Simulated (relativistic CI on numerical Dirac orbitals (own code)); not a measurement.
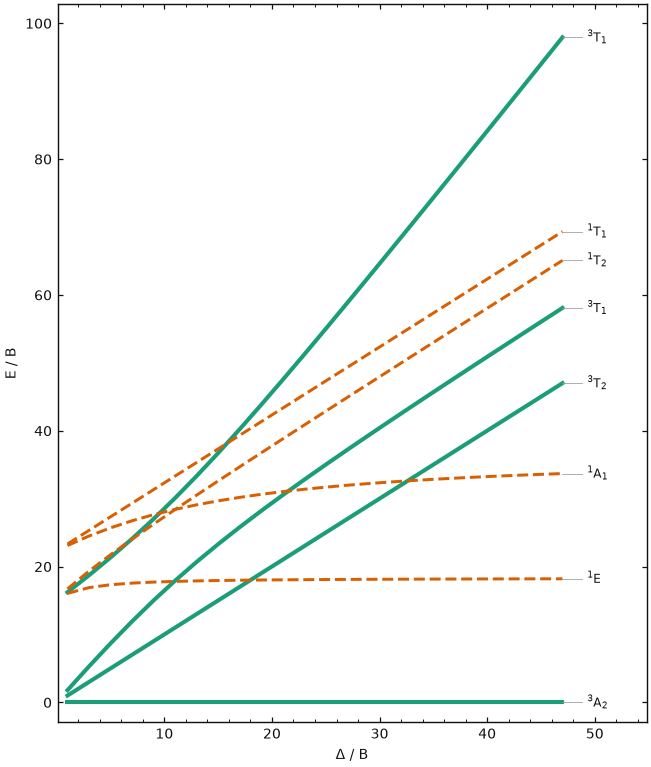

Term energies above the ground term against the cubic field splitting, with B = 750 cm⁻¹, C = 3,870 cm⁻¹. Parametric ligand-field model of a d shell (Racah B and C, crystal field, no spin-orbit coupling), computed by exact diagonalisation. Parity subscripts are left off.

Which d count and geometry does this diagram belong to?

Answer. d⁸ in an octahedral field (d² in a tetrahedral field gives the same diagram). The ground term is ³A₂ over the whole range. At Δ/B = 35.0 the lowest spin-allowed transitions from ³A₂ go to ³T₂ at 26,300 cm⁻¹ (381 nm), ³T₁ at 34,300 cm⁻¹ (292 nm) and ³T₁ at 55,700 cm⁻¹ (179 nm).
